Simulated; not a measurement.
## Rh: single-point calculation

Rh (Fm-3m, 2 atoms in the cell), computed with DFT, r2SCAN, plane waves, PAW, no spin polarisation.

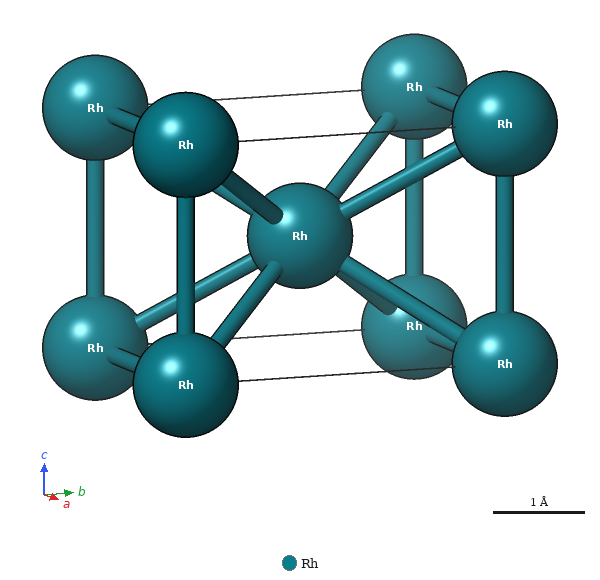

**Figure 1.** The structure as given in the input (ball-and-stick view of the cell of the calculation, seen slightly off an axis). Near neighbours in the crystal (not all of them lie inside the picture): Rh has 12 Rh at 2.69 Å.

The input:
```yaml
crystal:
  lattice:
    - [-1.9007250613, 1.9007250613, 0.0]
    - [0.0, 0.0, 3.8014501226]
    - [1.9007250613, 1.9007250613, 0.0]
  atoms:
    - { symbol: Rh, position: [0.0, 0.0, 0.0] }
    - { symbol: Rh, position: [0.5, 0.5, 0.5] }
kpoints:
  mp_grid: { grid: [12, 9, 12] }
scf:
  occupations: { method: fermi_dirac, width: 0.1 }
  algorithm: direct_min
hamiltonian:
  xc: r2scan
  pseudopotentials: { kind: paw }
output:
  forces: true
  stress: true
  eigenvalues: true
```

Machine: 2 threads of Intel Xeon (Sapphire Rapids), 64 GiB of memory available, shared host.

Run as:
```bash
dft run input.yaml --threads 2 --pin off --max-ram 4096MiB --backend cpu --events-out ev --progress --plain --runs-dir out
```

What the program printed:
```
Engine: dft, x86_64-unknown-linux-gnu
Pseudopotentials: kind: paw
Pseudopotential: Rh, paw, valence charge 17, recommended cutoff 500 eV (meta_gga), Rh.paw
Functional definition: r2SCAN
  parameter k0 = 0.174
  parameter k1 = 0.065
  parameter a1 = 4.9479
  exchange = r2scan_x(k0 = k0, k1 = k1, a1 = a1)
  correlation = r2scan_c
Crystal: 2 atoms, lattice volume = 27.467 Å³
Basis set: ecut = 500 eV, 681 PW (Γ), exchange–correlation on 80×120×80 points (64 copies of the dense FFT grid, shifted against one another)
Bands: 21, of which v1, the nominal top of the filled ones, is band 17 counted from 1 (16 counted from 0)
Symmetry: 32 space group operations
Space group: Fm-3m (ITA 225), of the structure as read, at distance tolerance 3.0e-5 Å
k-points: 140 of 1296
Non-local potential: Rh, projectors of the file, l = 0: 3, l = 1: 2, l = 2: 2, l = 3: 1
PAW form: soft (Blöchl's): semilocal exchange-correlation on the pseudo side does not see the compensation charge
PAW frozen core: Rh, regenerated for the run's functional (the file was generated under x = pbe(κ = 0.804, μ = 0.2195149727645171), c = pbe(β = 0.06672455060314922))
PAW one-centre angular grid: Rh, 590 points (default); XC on 160 Gauss nodes
Initial density: superposition of atomic densities (neutral atoms: chi_scale 0, normalization atom), corrected by the library's trained network
Initial wavefunctions: pseudopotential atomic-orbital guess
Functional: x = r2scan, c = r2scan; τ floored in thin density (d = 2e-4 eV/Å³)
SCF iter   1: F=—  HF=-12830.564421 eV  |F-HF|=—  |Δ(HF+E_count)|=         —  Δρ=9.97e-3  dr2=7.57e-3  dr2_τ=1.95e-2  ethr=1.77e-3  ⟨swp⟩=6.5  Hψ=11517  notcnv=0
preconditioner: auto → none  [metal: Δε(μ)=0.023 eV  Ē_g=7.911 eV  σ=0.100 eV  W_gap=0.06  n_scr=6 (ndim 8)  ℏωp=30.1 eV  f_vac=0.000  D(μ)=2.40/eV (n_scr^D=28)]
iter 2 solved again at ethr=9.76e-7 eV; its pass at ethr=2.23e-5 eV (dr2=3.32e-4 eV) is discarded
SCF iter   2: F=—  HF=-12830.587321 eV  |F-HF|=—  |Δ(HF+E_count)|=   2.29e-2  Δρ=1.36e-3  dr2=3.37e-4  dr2_τ=2.66e-5  ethr=9.76e-7  ⟨swp⟩=2.0  Hψ=13535  notcnv=0
SCF iter   3: F=—  HF=-12830.587452 eV  |F-HF|=—  |Δ(HF+E_count)|=   1.32e-4  Δρ=3.94e-4  dr2=2.79e-5  dr2_τ=4.41e-6  ethr=9.76e-7  ⟨swp⟩=3.0  Hψ=6995  notcnv=0
SCF iter   4: F=—  HF=-12830.587447 eV  |F-HF|=—  |Δ(HF+E_count)|=   5.65e-6  Δρ=1.76e-5  dr2=4.38e-8  dr2_τ=3.51e-9  ethr=8.20e-8  ⟨swp⟩=2.4  Hψ=5607  notcnv=0
SCF iter   5: F=-12830.587447 eV  HF=-12830.587447 eV  |F-HF|=1.82e-12  |Δ(HF+E_count)|=   1.25e-7  Δρ=1.84e-6  dr2=3.17e-10  dr2_τ=1.32e-10  ethr=1.29e-10  ⟨swp⟩=3.5  Hψ=7940  notcnv=0
SCF 1 converged in 5 iterations: F = -12830.587447 eV  dr2 = 3.17e-10
  Residual-converged pass: ⟨swp⟩=3.0  Hψ=5896  notcnv=0  max |occ|·‖R‖ = 6.6e-6 eV (tolerance 6.7e-6 eV)  dr2=3.69e-10  dr2_τ=1.58e-10  dr2_onsite=8.94e-11  max |Δocc| = 1.7e-9
  greatest PAW one-centre occupation: 1.000 electrons in one spin orbital (limit 2), on the Rh atom at site 1 (counted from 0), in its partial waves of l = 0
```

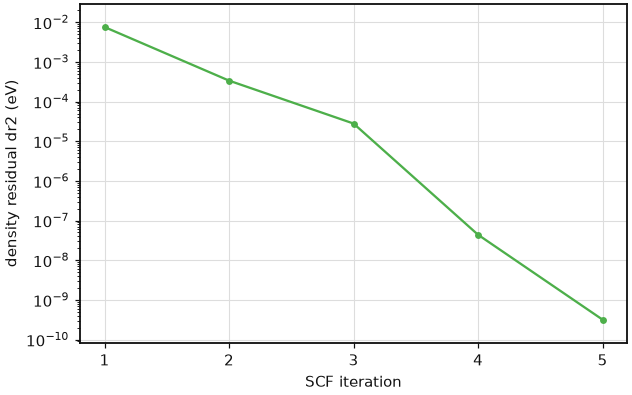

**Figure 2.** Convergence of the self-consistent field: density residual dr2 against the SCF iteration. The residual falls at every step.

```
SCF converged after 5 iterations
Stability not checked: this state was not tested for a lower state beside it, because a direct minimisation reached the state, and no test of it is asked (direct_minimisation; see scf.lower_state_search)
Free energy (F): -12830.587447 eV
Harris-Foulkes:  -12830.587447 eV  (|F-HF|=1.82e-12)
Internal energy: -12830.506182 eV  (E = F + TS)
E sigma→0 (E₀):  -12830.546814 eV
Entropy (-TS):   -0.081265 eV (-40.633 meV/atom)
Fermi energy:    22.229014 eV
--- Per-component energies (eV) ---
  E_band       = -203.936112
  E_kinetic    = 1146.400735
  E_local      = -3125.596721  (includes V_loc(G=0)·N_el)
  E_nonlocal   = 710.722873
  E_hartree    = 1099.887965
  E_xc         = -433.656033
  E_vxc        = -628.307901  (∫ρ·V_xc dr)
  E_paw        = -7208.417532  (= ΣΔE_a)
  E_vpaw       = -549.435330  (= ΣTr[D̂ρ^β])
  E_aug_tail   = 0.001382  (compensation charges beyond the density's cutoff)
  E_vtau       = 42.503844  (kinetic-family band-sum trace: ∫τ·v_τ [+ j·A + Jᵃ·Aᵃ] dr)
  E_ewald      = -5019.108930
  E_core_change = -0.739919  (= ΣΔE_core)
  E_smearing   = -0.081265  (= −TS)
  E_closure    = -0.000000  (closes the sum)
  Σ components = -12830.587447   (vs F -12830.587447, Δ=0.00e0)
--- Forces (eV/Å), atoms counted from 1 ---
  atom   1  Rh    -0.00000000     0.00000000    -0.00000000
  atom   2  Rh     0.00000000     0.00000000    -0.00000000
  max |Σ_I F_I| component: 4.10e-29 eV/Å
--- Stress (GPa, compression-positive) ---
        0.088255      -0.000000       0.000000
        0.000000       0.088255      -0.000000
       -0.000000      -0.000000      -0.235000
  P = ⅓ Tr σ = -0.0195 GPa (-0.195 kbar)
--- Band table (eV; the first three rows and the last of 140) ---
  k-point 0: bands = ["-58.9070", "-58.7428", "-26.2786", "-25.8272", "-25.8272", "-25.5452", "-25.5421", "-25.5421", "14.0808", "15.6909", "16.0659", "19.0636", "19.0636", "19.0654", "21.1605", "21.1631", "22.7498", "23.2847", "23.2847", "25.7361", "35.1333"]
  k-point 1: bands = ["-58.9015", "-58.7428", "-26.2637", "-25.8507", "-25.8200", "-25.5757", "-25.5551", "-25.5446", "14.2752", "15.8197", "16.2006", "18.9665", "19.1315", "19.1612", "21.0740", "21.1667", "22.4867", "22.5624", "23.2110", "26.7154", "34.9081"]
  k-point 2: bands = ["-58.8858", "-58.7434", "-26.2206", "-25.9135", "-25.7996", "-25.6680", "-25.5847", "-25.5524", "14.8257", "16.1248", "16.6375", "18.7174", "19.3318", "19.3855", "20.8420", "21.2436", "21.2492", "22.0825", "22.9945", "28.5007", "33.4055"]
  k-point 139: bands = ["-58.7426", "-58.7426", "-26.0931", "-26.0931", "-26.0153", "-26.0153", "-25.8386", "-25.8386", "16.9803", "16.9803", "17.8517", "17.8517", "18.8134", "18.8134", "21.0290", "21.0290", "23.2900", "23.2900", "31.5611", "31.5611", "33.1196"]
```

Results in brief:

| quantity | value |
| --- | --- |
| outcome | converged |
| space group (tolerance 0.01 Å) | Fm-3m (225) |
| electrons treated | 34 |
| free energy | −12830.5874 eV |
| Fermi energy | 22.229 eV |
| pressure | −0.02 GPa |
| largest force (length of the vector) | under 0.001 eV/Å |
| wall time | 8.3 s (CPU time 16 s) |
| peak memory | 0.63 GiB |

Remarks:

Settings chosen away from the usual ones: scf.algorithm = "direct_min".
